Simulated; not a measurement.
GeSiH5OBr: several calculations on one system

### Relaxation

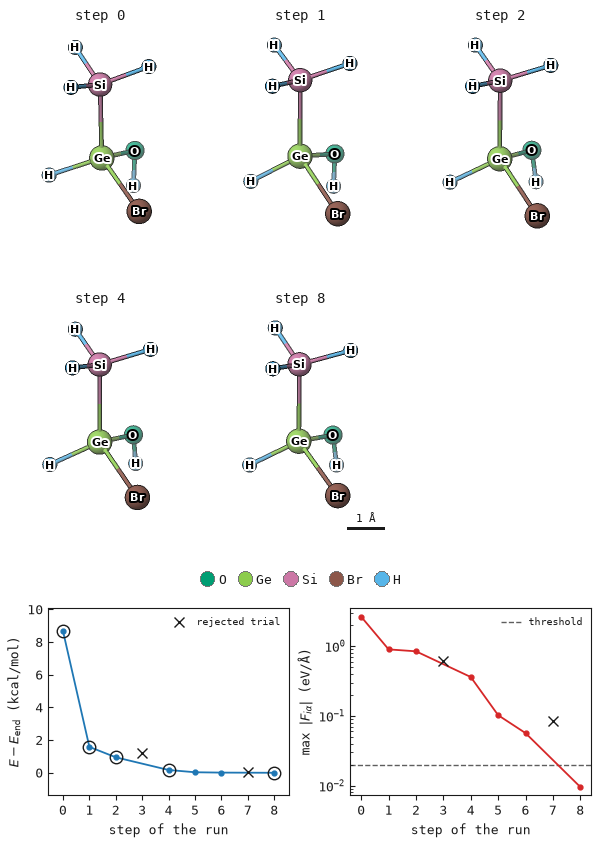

Frames of a relaxation of GeSiH5OBr, marked on the history of the run. A ball-and-stick model, seen from a free direction.

The run was meant to prepare an end point of a later path (hydrogen shift) calculation, from a guessed geometry; whether the relaxed structure still is that end point isn't judged here.

Method: RKS PBE0/def2-SVP. Set-up: no spin polarisation; force threshold 0.02 eV/Å; at most 50 steps.

What happens along the run?

The largest move after the best rigid fit is that of an H atom, 0.19 Å. By element the largest moves are H 0.19 Å, Si 0.09 Å, Ge 0.09 Å, Br 0.07 Å, O 0.07 Å. Among the contacts that change: Ge–Si 2.288 → 2.379 Å, H–O 1.055 → 0.964 Å, Br–Ge 2.251 → 2.332 Å, H–Si 1.529 → 1.493 Å. Among the angles between lasting bonds that change: Ge–O–H 102.1° → 113.3°, Si–Ge–H 110.0° → 118.6°, Br–Ge–H 110.2° → 104.7°. Over 6 accepted moves (8 points after the start) the energy falls by 8.68 kcal/mol. The largest force component goes from 2.6 to 0.0096 eV/Å. The line search rejected the trial steps at points 3, 7 of the run, counted from 0. Cost: 30 s on 2 threads of Intel(R) Xeon(R) Platinum 8488C (Sapphire Rapids), with other jobs on the host, peak memory 0.36 GiB. From step 0 to 1: an H atom moves most (0.18 Å), energy −7.10 kcal/mol. From step 1 to 2: an H atom moves most (0.15 Å), energy −0.64 kcal/mol. From step 2 to 4: an H atom moves most (0.09 Å), energy −0.78 kcal/mol. From step 4 to 8: an H atom moves most (0.07 Å), energy −0.17 kcal/mol.

### Relaxation

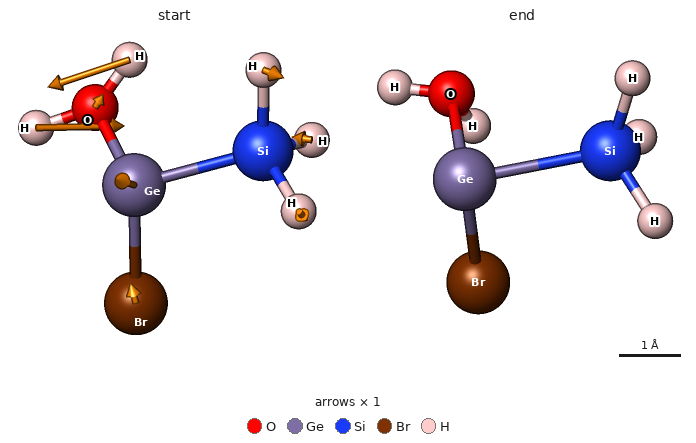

The structure of GeSiH5OBr before (left) and after (right) a relaxation, at one scale. The orange arrows give the displacements, at their true length.

A ball-and-stick model, seen at a tilt.

The run was meant to prepare an end point of a later path (hydrogen shift) calculation, from a guessed geometry; whether the relaxed structure still is that end point isn't judged here.

Theory: RKS PBE0/def2-SVP. (no spin polarisation; force threshold 0.02 eV/Å; at most 50 steps)

Q: Summarise the run.

A: The energy falls by 65.1 kcal/mol in 22 accepted moves (24 points after the start). The largest force component goes from 5.4 to 0.0087 eV/Å. The line search rejected the trial steps at points 8, 14 of the run, counted from 0. An H atom moves most after the best rigid fit: 1.56 Å. By element the largest moves are H 1.56 Å, Ge 0.77 Å, Br 0.37 Å, O 0.28 Å, Si 0.10 Å. Among the contacts that change: Ge–O 1.794 → 2.229 Å, Br–Ge 2.251 → 2.436 Å, Ge–Si 2.288 → 2.473 Å, H–O 1.055 → 0.974 Å. Among the angles between lasting bonds that change: H–O–H 145.2° → 105.1°, O–Ge–Br 110.3° → 85.6°, O–Ge–Si 107.5° → 87.4°. Cost: 76 s on 2 threads of Intel(R) Xeon(R) Platinum 8488C (Sapphire Rapids), on a shared host, peak memory 0.35 GiB.

### Path

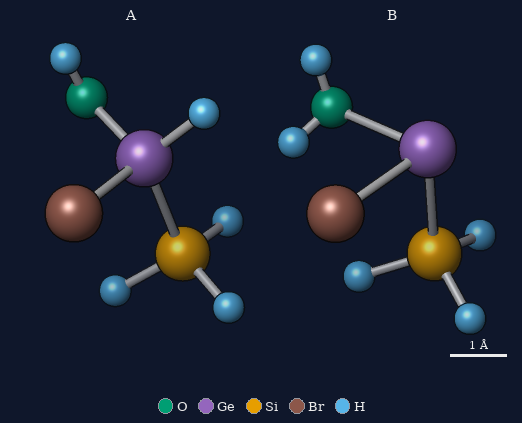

The two relaxed end points of a path for GeSiH5OBr. The picture is a ball-and-stick view, seen from a free direction.

Level of theory: RKS PBE0/def2-SVP.

Run with 7 movable images; climbing image; force threshold 0.03 eV/Å; iteration limit 51.

Start:
```xyz
9

O     0.3093    0.9731   -1.7502
Ge   -0.4832    0.6809   -0.1874
Si    0.7548   -1.0407    0.8919
Br   -2.6358   -0.1291   -0.5715
H    -0.1503    1.6231   -2.2947
H    -0.6941    2.0173    0.5552
H     2.1508   -0.5785    1.1501
H     0.7578   -2.2382    0.0046
H     0.0790   -1.3542    2.1848
```

End:
```xyz
9

O     0.1323    1.4510   -1.1309
Ge   -0.7430    0.9980    0.8688
Si    0.6953   -1.0131    0.9181
Br   -2.4707   -0.1940   -0.3673
H    -0.3156    0.7822   -1.6786
H    -0.2071    2.3015   -1.4432
H     2.0651   -0.7199    1.4574
H     0.8615   -1.6079   -0.4491
H     0.0707   -2.0442    1.8076
```

Predict the minimum-energy path and its barrier.

Answer. The highest point, image 4, lies 55.0 kcal/mol above the start and 39.3 kcal/mol above the end; the end is at +15.6 kcal/mol relative to the start. A hydrogen atom shifts from one atom to another. Breaking: Ge2–H6 (1.54 → 1.62 at the top → 2.71 Å). Forming: O1–H6 (2.72 → 1.43 at the top → 0.97 Å). The band converged in 13 iterations. The largest component of the band force went from 29 to 0.019 eV/Å. The climbing image converged on the top of the path. Its vibrational analysis gives one imaginary mode (1401i cm⁻¹), as a transition state must have.

Energies of the converged images:

| image | path (Å) | E (kcal/mol) |
| --- | --- | --- |
| 0 | 0.00 | 0.0 |
| 1 | 0.50 | 0.2 |
| 2 | 1.00 | 4.6 |
| 3 | 1.49 | 28.4 |
| 4 | 1.99 | 55.0 |
| 5 | 2.50 | 27.4 |
| 6 | 3.01 | 18.0 |
| 7 | 3.51 | 15.9 |
| 8 | 4.02 | 15.6 |

The geometry at the top of the path:

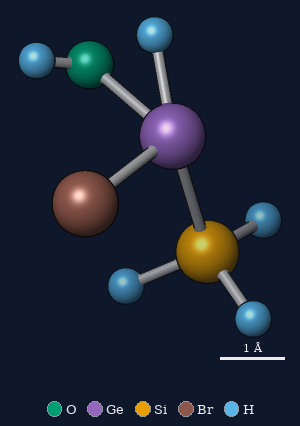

Cost: 4.5 min on 2 threads of Intel(R) Xeon(R) Platinum 8488C (Sapphire Rapids) (shared host), peak memory 0.36 GiB.
